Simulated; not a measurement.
Input file:

```
crystal:
  periodic: [false, false, false]
  atoms:
    - symbol: F
      position_ang: [-1.271862, -0.905608, 0.157881]
    - symbol: Sb
      position_ang: [0.440736, -0.215567, -0.812451]
    - symbol: H
      position_ang: [1.482715, -1.313815, 0.068640]
basis:
  gaussian:
    orbitals: def2-TZVPD
output:
  forces: true
  orbitals: {seedname: orbitals}
hamiltonian:
  xc: {name: PBE0}
total_charge: -1
```

Command:

```sh
dft run input.yaml --threads 1 --pin off --max-ram 2610MiB --events-out events.jsonl --progress --plain --runs-dir runs
```

Geometry: B3LYP-D3(BJ)/def2-SVPD; core potentials replace the inner electrons of Sb; the highest occupied orbital lies above zero, a sign that basis and functional describe the outermost electron poorly.

The calculation used an electronic-structure code, isolated molecule in a Gaussian basis; Kohn-Sham density functional theory, functional PBE0.

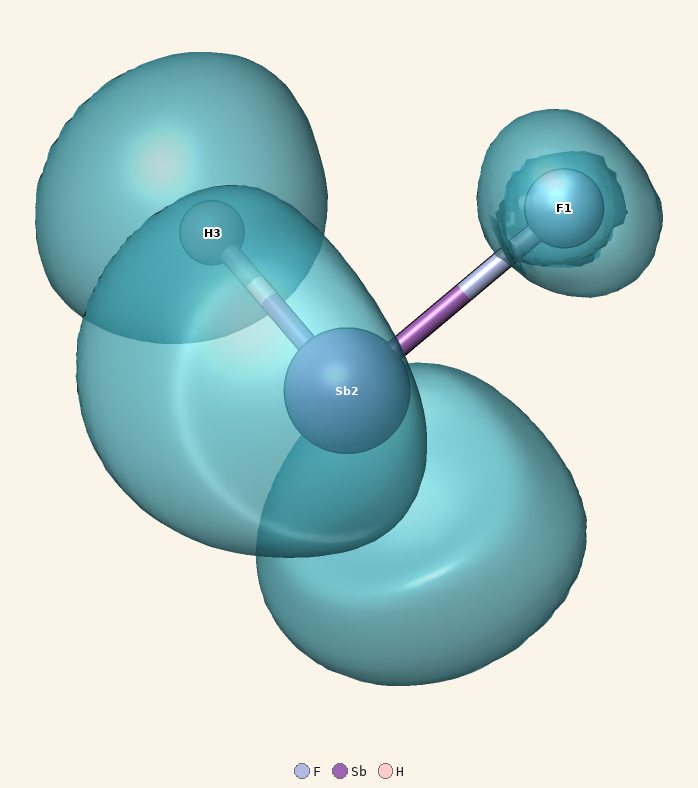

FHSb (charge −1). Isosurface of the electron localisation function at 0.8 (cyan), seen at a tilt. Core shells and regions of very low density are left out.

### Where are the electrons localised?

The surface consists of one region around a hydrogen nucleus, two lobes on Sb, pointing away from the bonds (lone pairs) and one region wrapped around F (its valence shell).

Values along some short contacts:
Sb–F (2.09 Å): the ELF peaks at about 0.80 in the valence shell of F, 0.5 Å from its nucleus, and drops to about 0.15 between the two atoms. Sb–H (1.75 Å): the ELF climbs to about 1 towards the hydrogen.

Time and hardware: the run behind this (3 atoms in its input) needed 4.8 s of wall time on one thread of Intel Xeon at 2.5 GHz (Skylake/Cascade Lake). The host was shared with other jobs. The program was a development build.
